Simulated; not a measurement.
# Layer-resolved density of states of Y/Nb(110)

The density of states of Y/Nb(110), projected onto the atoms of each layer (PBE, 6 × 6 k-points in the plane). Symbols along the top name the layers, the dashed line is the Fermi level. The brightest or darkest 1 % of values share one colour.

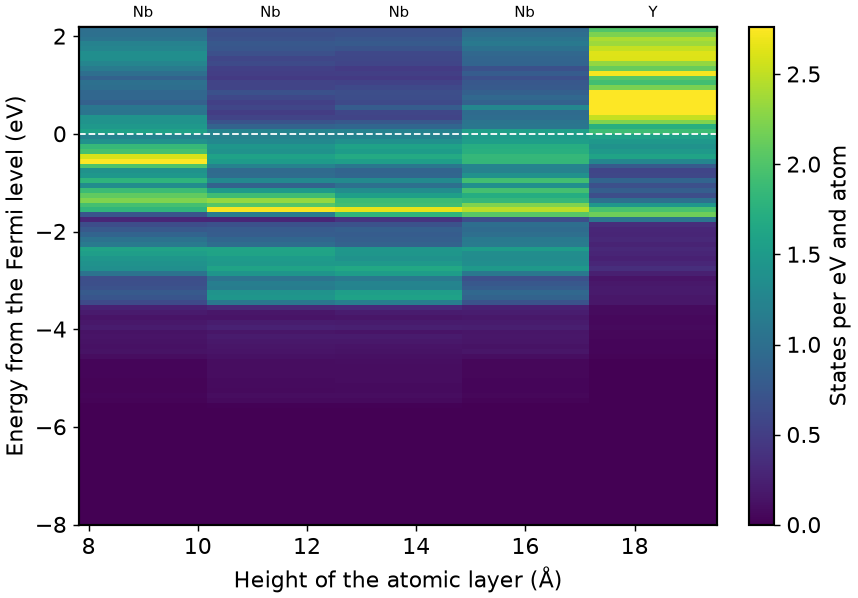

Within 1 eV of the Fermi level the Y layer at 18.3 Å (one atom a cell, where full layers have four) has the most states, 1.97 per eV and atom, and the Nb layers at 11.3 and 13.7 Å the fewest, 0.98. There is one Y atom to 30.8 Å² of surface. Y sits on the upper face alone, in hollows; whether it would rather sit elsewhere isn't told here. The lower face is bare. Only some of the empty bands were computed, so the map stops below the last of them and may lack states near its top.

Cost of the run (relaxation of atoms and DOS, PBE, YNb16, 17 atoms, k-mesh 6×6×1, cutoff 420 eV): 7.6 min of wall time on 4 threads of Arm Neoverse V2, shared host.
